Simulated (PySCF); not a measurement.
# One shape, several levels: CH3FO2Se (SMILES O=[SeH](=O)CF)

Wanted: a comparison of 5 runs (CCSD(T)/STO-3G, CCSD(T)/3-21G, CCSD(T)/6-31G, CCSD(T)/6-31G*, CCSD(T)/6-31G**) of CH3FO2Se. 

The calculation is run with PySCF 2.14.0.

### 1 Starting point

CH3FO2Se has 8 atoms, charge 0, and is taken as a singlet. SMILES: `O=[SeH](=O)CF`. The shape comes from GFN2-xTB, which is rough for such elements, and wasn't checked as a minimum. This is one conformer, not always the lowest.

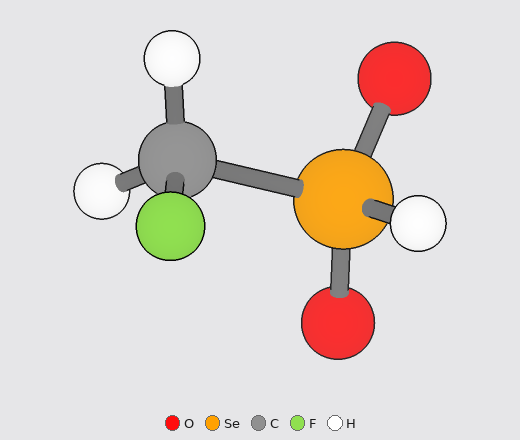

The structure, seen from a chosen angle (oxygen red, selenium orange, carbon grey, fluorine green, hydrogen white).

### 2 The energy at CCSD(T)/STO-3G (run 1)

start.xyz reads:

```xyz
8

O     -0.312940    -0.715990     1.973390
Se     0.535580    -0.172630     0.775480
O      1.803990    -1.024890     0.426250
C     -0.558460     0.066460    -0.845330
F     -1.119530     1.290490    -0.767190
H      0.909670     1.237570     1.028770
H     -1.343390    -0.699370    -0.863300
H      0.085080     0.018370    -1.728060
```

calc.py reads:

```python
# O=[SeH](=O)CF
from pyscf import gto, scf, cc

system = gto.M(
    atom='start.xyz',
    verbose=3,
    basis='sto-3g',
    max_memory=1860,
)

myscf = scf.RHF(system)
myscf.conv_tol = 1e-10
myscf.kernel()
if not myscf.converged:
    myscf = myscf.newton().run(myscf.mo_coeff, myscf.mo_occ)

mycc = cc.CCSD(myscf, frozen=13)
mycc.kernel()
e_t = mycc.ccsd_t()
e_tot = mycc.e_tot + e_t
print('E = %.10f Eh' % e_tot)
```

On the command line:

```sh
$ OMP_NUM_THREADS=1 python calc.py
```

Log:

```text
converged SCF energy = -2657.99166763905
E(CCSD) = -2658.227492557907  E_corr = -0.2358249188591093
CCSD(T) correction = -0.0158456326423869
E = -2658.2433381905 Eh
```

Wall time 1.4 s (1 thread of Arm Neoverse V1, shared host); peak memory 0.11 GiB.

### 3 The energy at CCSD(T)/3-21G (run 2)

job.py reads:

```python
from pyscf import gto, scf, cc

mol = gto.M(
    atom=[
    ('O', (-0.312940, -0.715990, 1.973390)),
    ('Se', (0.535580, -0.172630, 0.775480)),
    ('O', (1.803990, -1.024890, 0.426250)),
    ('C', (-0.558460, 0.066460, -0.845330)),
    ('F', (-1.119530, 1.290490, -0.767190)),
    ('H', (0.909670, 1.237570, 1.028770)),
    ('H', (-1.343390, -0.699370, -0.863300)),
    ('H', (0.085080, 0.018370, -1.728060)),
],
    spin=0,
    basis='3-21g',
    verbose=3,
    max_memory=1860,
)

mf = scf.RHF(mol)
mf.conv_tol = 1e-10
mf.kernel()
if not mf.converged:
    mf = mf.newton().run(mf.mo_coeff, mf.mo_occ)

mycc = cc.CCSD(mf, frozen=13)
mycc.kernel()
e_t = mycc.ccsd_t()
etot = mycc.e_tot + e_t
print(f'total energy: {etot:.8f} hartree')
```

On the command line:

```sh
$ OMP_NUM_THREADS=1 python job.py
```

Log:

```text
converged SCF energy = -2675.40537323395
E(CCSD) = -2675.945962140863  E_corr = -0.5405889069112122
CCSD(T) correction = -0.0179584058483332
total energy: -2675.96392055 hartree
```

Wall time 12 s (1 thread of Arm Neoverse V1, shared host); peak memory 0.2 GiB.

Runs 3 to 4 aren't shown in full; the table further down has their settings and results.

### 4 A single-point energy at CCSD(T)/6-31G(d,p) (spherical functions) (run 5)

run.py reads:

```python
from pyscf import gto, cc

mol = gto.M(
    atom=[
    ('O', (-0.312940, -0.715990, 1.973390)),
    ('Se', (0.535580, -0.172630, 0.775480)),
    ('O', (1.803990, -1.024890, 0.426250)),
    ('C', (-0.558460, 0.066460, -0.845330)),
    ('F', (-1.119530, 1.290490, -0.767190)),
    ('H', (0.909670, 1.237570, 1.028770)),
    ('H', (-1.343390, -0.699370, -0.863300)),
    ('H', (0.085080, 0.018370, -1.728060)),
],
    basis='6-31g**',
    max_memory=1860,
    charge=0,
    verbose=3,
)

mf = mol.RHF()
mf.conv_tol = 1e-10
mf.kernel()
if not mf.converged:
    mf = mf.newton().run(mf.mo_coeff, mf.mo_occ)

mycc = cc.CCSD(mf, frozen=13)
mycc.kernel()
e_t = mycc.ccsd_t()
e_tot = mycc.e_tot + e_t
print(f'total energy: {e_tot:.8f} hartree')
```

On the command line:

```sh
$ OMP_NUM_THREADS=1 python run.py
```

Log:

```text
converged SCF energy = -2688.12439066212
E(CCSD) = -2689.079920566764  E_corr = -0.9555299046436188
CCSD(T) correction = -0.0259926103374851
total energy: -2689.10591318 hartree
```

Run time: 2.6 min. Hardware: 1 thread of Arm Neoverse V1, shared host; peak memory 0.78 GiB.

### 5 The series

| run | level | energy (Eh) | dipole moment (D) of the reference | HOMO energy (eV) | LUMO energy (eV) | wall time |
| --- | --- | --- | --- | --- | --- | --- |
| 1 | CCSD(T)/STO-3G | -2658.243338 | 3.46 | -7.47 | 8.56 | 1.4 s |
| 2 | CCSD(T)/3-21G | -2675.963921 | 4.29 | -11.95 | 3.56 | 12 s |
| 3 | CCSD(T)/6-31G | -2688.558265 | 4.99 | -12.55 | 3.07 | 20 s |
| 4 | CCSD(T)/6-31G* (spherical functions) | -2689.079672 | 4.42 | -12.34 | 3.95 | 100 s |
| 5 | CCSD(T)/6-31G** (spherical functions) | -2689.105913 | 4.43 | -12.32 | 3.96 | 2.6 min |

### 6 Outcome

| quantity | value |
| --- | --- |
| run 5: total energy | -2689.10591 Eh |
| run 5: dipole moment (Hartree–Fock density) | 4.43 D |
| run 5: HOMO energy (Hartree–Fock orbitals) | -12.32 eV |
| run 5: LUMO energy (Hartree–Fock orbitals) | 3.96 eV |
| run 5: HOMO–LUMO gap (Hartree–Fock orbitals) | 16.28 eV |
| run 5: correlation energy (13 core orbitals frozen) | -981.5 mEh |
| run 5: (T) correction | -25.99 mEh |
| run 5: T1 diagnostic | 0.016 |

In words: In run 1 the basis is minimal, so the values are rough. All runs together took 4.8 min, the longest 2.6 min.
